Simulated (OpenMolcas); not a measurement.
## Run report: At⁺, multiconfigurational calculation (part 2 of 2)

The same run, continued: At⁺. Method: state-averaged RASSCF, active space 4 electrons in the shells 6p 6d 7s; RAS3 6d 7s with at most 1 electron, basis ANO-RCC-VQZP, DKH2 scalar Hamiltonian, spin-orbit coupling by RASSI with atomic mean-field integrals (OpenMolcas).

### Output (extracts), continued
```
--- RASSCF ---
Wave function specifications:
      -----------------------------

      Number of closed shell electrons          80
      Number of electrons in active shells       4
      Max number of holes in RAS1 space          0
      Max nr of electrons in RAS3 space          1
      Number of inactive orbitals               40
      Number of active orbitals                  9
      Number of secondary orbitals              69
      Spin quantum number                      0.0
      State symmetry                             2
Orbital specifications:
      -----------------------

      Symmetry species                           1   2
                                                ag  au
      Frozen orbitals                            0   0
      Inactive orbitals                         21  19
      Active orbitals                            6   3
      RAS1 orbitals                              0   0
      RAS2 orbitals                              0   3
      RAS3 orbitals                              6   0
      Secondary orbitals                        39  30
      Deleted orbitals                           0   0
      Number of basis functions                 66  52
      Number of CSFs                            48
      Number of root(s) required                45
      Iter CI   SX   CI       RASSCF       Energy    max ROT     max BLB   max BLB  Level Ln srch  Step   QN
          iter iter root      energy       change     param      element    value   shift minimum  type update
 Nr of preliminary CI iterations:   1
      Total energies have been shifted. Add               -22000.00 au
        1   1   11    0  -844.58452328    0.00E+00   2.14E-02   20  23 2  5.18E-03*  0.00   0.00    SX    NO
        2   1   11    0  -844.58540800   -8.85E-04*  2.18E-03   20  23 2  1.41E-03*  0.00   0.00    SX    NO
        3   1   11    0  -844.58542495   -1.69E-05*  3.93E-04   18  33 1  4.45E-04   0.00   0.00    SX    NO
        4   1    9    0  -844.58542543   -4.84E-07*  7.75E-05   15  28 1  1.96E-04   0.00   0.00    SX    NO
        5   1    9    0  -844.58542546   -3.16E-08   1.65E-05   18  33 1  1.16E-04   0.00   0.68    QN   YES
      Convergence after  5 iterations
        6   1    9    0  -844.58542547   -1.18E-08   1.65E-05   18  33 1  4.03E-06   0.00   0.68    QN   YES
      Natural orbitals and occupation numbers for root  1
      sym 1:   0.021864   0.026937   0.041089   0.026410  -0.000000   0.883700
      sym 2:   0.948109   1.024523   1.027368
      Natural orbitals and occupation numbers for root  2
      sym 1:   0.040897   0.028445   0.021864   0.025095  -0.000000   0.883700
      sym 2:   0.949144   1.016383   1.034473
      Natural orbitals and occupation numbers for root  3
      sym 1:  -0.000000   0.026228   0.027129   0.021864   0.041079   0.883700
      sym 2:   1.028354   1.023488   0.948159
::    RASSCF root number  1 Total energy: -22844.69633740
::    RASSCF root number  2 Total energy: -22844.69633740
::    RASSCF root number  3 Total energy: -22844.69633740
::    RASSCF root number  4 Total energy: -22844.69633740
::    RASSCF root number  5 Total energy: -22844.69633740
::    RASSCF root number  6 Total energy: -22844.65922147
::    RASSCF root number  7 Total energy: -22844.65551161
::    RASSCF root number  8 Total energy: -22844.65551161
::    RASSCF root number  9 Total energy: -22844.65551161
::    RASSCF root number 10 Total energy: -22844.63063931
::    RASSCF root number 11 Total energy: -22844.63063931
::    RASSCF root number 12 Total energy: -22844.63063931
::    RASSCF root number 13 Total energy: -22844.63063931
::    RASSCF root number 14 Total energy: -22844.63063931
::    RASSCF root number 15 Total energy: -22844.63063931
::    RASSCF root number 16 Total energy: -22844.63063931
::    RASSCF root number 17 Total energy: -22844.63063931
::    RASSCF root number 18 Total energy: -22844.63063931
::    RASSCF root number 19 Total energy: -22844.60341532
::    RASSCF root number 20 Total energy: -22844.60341532
::    RASSCF root number 21 Total energy: -22844.60341532
::    RASSCF root number 22 Total energy: -22844.60341532
::    RASSCF root number 23 Total energy: -22844.60341532
::    RASSCF root number 24 Total energy: -22844.60019777
::    RASSCF root number 25 Total energy: -22844.60019777
::    RASSCF root number 26 Total energy: -22844.60019777
::    RASSCF root number 27 Total energy: -22844.55096050
::    RASSCF root number 28 Total energy: -22844.55096050
::    RASSCF root number 29 Total energy: -22844.55096050
::    RASSCF root number 30 Total energy: -22844.55096050
--- RASSI ---
SPIN-FREE ENERGIES:
  (Shifted by EMIN (a.u.) =     -22845.1013326469)

 SF State       Relative EMIN(au)   Rel lowest level(eV)    D:o, cm**(-1)      L_eff

     1             0.0000000000        0.0000000000              0.0000         1.0
     2             0.0000000000        0.0000000000              0.0000         1.0
     3             0.0000000005        0.0000000139              0.0001         1.0
     4             0.0472885292        1.2867864328          10378.6325         2.0
     5             0.0472885292        1.2867864328          10378.6325         2.0
     6             0.0472885292        1.2867864328          10378.6325         2.0
     7             0.0472885299        1.2867864512          10378.6327         2.0
     8             0.0472885299        1.2867864512          10378.6327         2.0
     9             0.1178180163        3.2059915474          25858.0657         0.0
    10             0.3137199125        8.5367537118          68853.5621         0.0
    16             0.3505787260        9.5397331225          76943.1367         0.0
    12             0.3657209294        9.9517734675          80266.4662         2.0
    13             0.3657209294        9.9517734675          80266.4662         2.0
    14             0.3657209294        9.9517734675          80266.4662         2.0
    15             0.3657209294        9.9517734675          80266.4662         2.0
    11             0.3657209294        9.9517734675          80266.4662         2.0
    17             0.3897071412       10.6044715413          85530.8311         2.0
    18             0.3897071412       10.6044715413          85530.8311         2.0
    19             0.3897071412       10.6044715413          85530.8311         2.0
    20             0.3897071412       10.6044715413          85530.8311         2.0
    21             0.3897071412       10.6044715413          85530.8311         2.0
    70             0.4049952472       11.0204820996          88886.1826         2.0
    71             0.4049952472       11.0204820996          88886.1826         2.0
    72             0.4049952472       11.0204820996          88886.1826         2.0
    73             0.4049952472       11.0204820996          88886.1826         2.0
    74             0.4049952472       11.0204820996          88886.1826         2.0
    22             0.4150892453       11.2951537815          91101.5591         2.0
    23             0.4150892453       11.2951537815          91101.5591         2.0
    24             0.4150892453       11.2951537815          91101.5591         2.0
    25             0.4150892453       11.2951537815          91101.5591         2.0
    26             0.4150892453       11.2951537815          91101.5591         2.0
    27             0.4340502150       11.8111080508          95263.0109         3.0
    28             0.4340502150       11.8111080508          95263.0109         3.0
    29             0.4340502150       11.8111080508          95263.0109         3.0
    30             0.4340502150       11.8111080508          95263.0109         3.0
    31             0.4340502150       11.8111080508          95263.0109         3.0
    32             0.4340502155       11.8111080637          95263.0110         3.0
    33             0.4340502155       11.8111080637          95263.0110         3.0
    34             0.4402711820       11.9803891857          96628.3554         1.0
    35             0.4402711820       11.9803891857          96628.3554         1.0
Eigenvalues of complex Hamiltonian:
   -----------------------------------
  (Shifted by EMIN (a.u.) =     -22845.1013326469)

 SO State       Relative EMIN(au)   Rel lowest level(eV)    D:o, cm**(-1)     J-value

     1            -0.0581018693        0.0000000000              0.0000         1.8
     2            -0.0581018693        0.0000000000              0.0000         1.8
     3            -0.0581018691        0.0000000052              0.0000         1.3
     4            -0.0581018692        0.0000000030              0.0000         1.1
     5            -0.0581018692        0.0000000030              0.0000         1.7
     6            -0.0079752788        1.3640140160          11001.5150        -0.0
     7             0.0348961502        2.5306050280          20410.7060         0.6
     8             0.0348961503        2.5306050325          20410.7061         1.0
     9             0.0348961503        2.5306050325          20410.7061         0.7
    10             0.0704942486        3.4992786332          28223.5856         1.4
    11             0.0704942486        3.4992786332          28223.5856         1.4
    12             0.0704942486        3.4992786342          28223.5856         1.3
    13             0.0704942490        3.4992786452          28223.5857         1.8
    14             0.0704942490        3.4992786452          28223.5857         1.8
    15             0.1955855954        6.9031875887          55677.9628         0.0
    16             0.2705210543        8.9422853035          72124.3950         1.3
    17             0.2705210543        8.9422853033          72124.3950         1.5
    18             0.2705210543        8.9422853027          72124.3950         1.8
    19             0.2705210543        8.9422853033          72124.3950         1.4
    20             0.2705210543        8.9422853027          72124.3950         1.8
    21             0.2925733447        9.5423586950          76964.3133         0.7
    22             0.2925733447        9.5423586951          76964.3133         0.9
    23             0.2925733448        9.5423586982          76964.3133         0.6
    24             0.3162796431       10.1874399374          82167.2444         1.3
    25             0.3162796431       10.1874399378          82167.2444         1.8
    26             0.3162796431       10.1874399371          82167.2444         1.5
    27             0.3162796431       10.1874399371          82167.2444         1.4
    28             0.3162796431       10.1874399378          82167.2444         1.8
    29             0.3196692886       10.2796768894          82911.1856         2.3
    30             0.3196692886       10.2796768903          82911.1856         2.8
    31             0.3196692886       10.2796768893          82911.1856         2.1
    32             0.3196692886       10.2796768894          82911.1856         2.4
    33             0.3196692886       10.2796768897          82911.1856         2.2
    34             0.3196692886       10.2796768903          82911.1856         2.8
    35             0.3196692886       10.2796768897          82911.1856         2.0
    36             0.3211700414       10.3205144545          83240.5628         0.0
    37             0.3226054474       10.3595738418          83555.5980         0.6
    38             0.3226054474       10.3595738415          83555.5980         0.7
    39             0.3226054474       10.3595738414          83555.5980         0.9
    40             0.3299588013       10.5596687955          85169.4726         2.8
    41             0.3299588013       10.5596687956          85169.4726         2.5
Weights of the five most important spin-orbit-free states for each spin-orbit state.

 SO State  Total energy (au)           Spin-free states, spin, and weights
 -------------------------------------------------------------------------------------------------------
    1        -0.058102       1 1.0  0.4106    2 1.0  0.4089    8 0.0  0.1581    7 0.0  0.0222    5 0.0  0.0001
    2        -0.058102       1 1.0  0.4123    2 1.0  0.4072    7 0.0  0.1581    8 0.0  0.0222    4 0.0  0.0000
    3        -0.058102       3 1.0  0.5463    4 0.0  0.1804    2 1.0  0.1400    1 1.0  0.1332    7 0.0  0.0001
    4        -0.058102       3 1.0  0.4097    2 1.0  0.3824    5 0.0  0.1350    6 0.0  0.0454    1 1.0  0.0274
    5        -0.058102       3 1.0  0.4098    1 1.0  0.3824    6 0.0  0.1350    5 0.0  0.0454    2 1.0  0.0274
    6        -0.007975       9 0.0  0.3820    3 1.0  0.2060    2 1.0  0.2060    1 1.0  0.2060    4 0.0  0.0000
    7         0.034896       1 1.0  0.5000    2 1.0  0.5000    3 1.0  0.0000    5 0.0  0.0000    7 0.0  0.0000
    8         0.034896       3 1.0  0.5000    2 1.0  0.4611    1 1.0  0.0389    5 0.0  0.0000    6 0.0  0.0000
    9         0.034896       3 1.0  0.5000    1 1.0  0.4611    2 1.0  0.0389    6 0.0  0.0000    5 0.0  0.0000
   10         0.070494       6 0.0  0.8186    3 1.0  0.0902    1 1.0  0.0854    2 1.0  0.0048    5 0.0  0.0008
   11         0.070494       5 0.0  0.8187    3 1.0  0.0902    2 1.0  0.0854    1 1.0  0.0048    6 0.0  0.0008
   12         0.070494       4 0.0  0.8194    3 1.0  0.1203    1 1.0  0.0317    2 1.0  0.0285    6 0.0  0.0001
```

### Spin-orbit levels, grouped by J and assigned (the lowest 15)

| Configuration | Level | E (cm⁻¹) | LS purity (%) | Landé g |
| --- | --- | --- | --- | --- |
| 6p⁴ | ³P₂ | 0 | 82 | 1.411 |
| 6p⁴ | ³P₀ | 11,000 | 62 | – |
| 6p⁴ | ³P₁ | 20,410 | 100 | 1.501 |
| 6p⁴ | ¹D₂ | 28,220 | 82 | 1.090 |
| 6p⁴ | ¹S₀ | 55,680 | 62 | – |
| 6p³ 7s | ⁵S°₂ | 72,120 | 67 | 1.799 |
| 6p³ 7s | J = 1 (odd, mixed) | 76,960 | 47 | 1.417 |
| 6p³ 6d | J = 2 (odd, mixed) | 82,170 | 46 | 1.219 |
| 6p³ 6d | ⁵D°₃ | 82,910 | 58 | 1.363 |
| 6p³ 6d | ⁵D°₀ | 83,240 | 74 | – |
| 6p³ 6d | ⁵D°₁ | 83,560 | 74 | 1.414 |
| 6p³ 6d | ⁵D°₄ | 85,170 | 71 | 1.412 |
| 6p³ 6d | J = 2 (odd, mixed) | 88,940 | 31 | 1.227 |
| 6p³ 7s | J = 2 (odd, mixed) | 92,380 | 44 | 1.391 |
| 6p³ 7s | J = 1 (odd, mixed) | 93,850 | 52 | 1.158 |

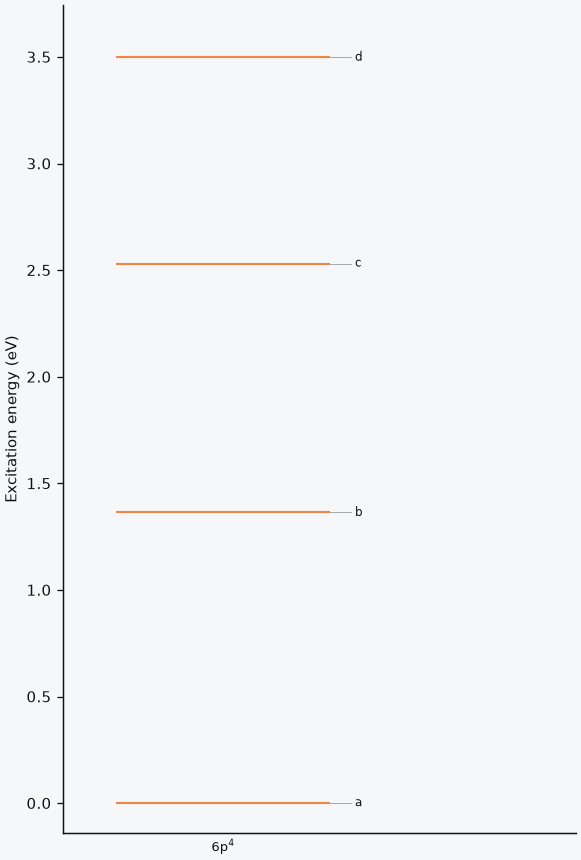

Fig. 1: The lowest computed levels of At⁺ (astatine, Z = 85), 4 of them lettered. a: 6p⁴ ³P₂ at 0; b: 6p⁴ ³P₀ at 1.36 eV; c: 6p⁴ ³P₁ at 2.53 eV; d: 6p⁴ ¹D₂ at 3.50 eV.

### Summary

| quantity | value |
| --- | --- |
| outcome | converged |
| lowest level | 6p⁴ ³P₂ |
| first excited level | 6p⁴ ³P₀, 11,002 cm⁻¹ |
| energy of the lowest spin-free term | −22845.10133 hartree |
| energy of the lowest spin-orbit level | −22845.15943 hartree |
| largest spread among components of a term | 0.0 cm⁻¹ |
| hardware | 1 CPU thread, shared host |
| wall time | 64 s |

### Remarks

Without dynamic correlation the gaps between configurations can be off by an electronvolt or more. To bear in mind: spin-orbit splittings of 6p ions too small; only configurations of the active space are included.
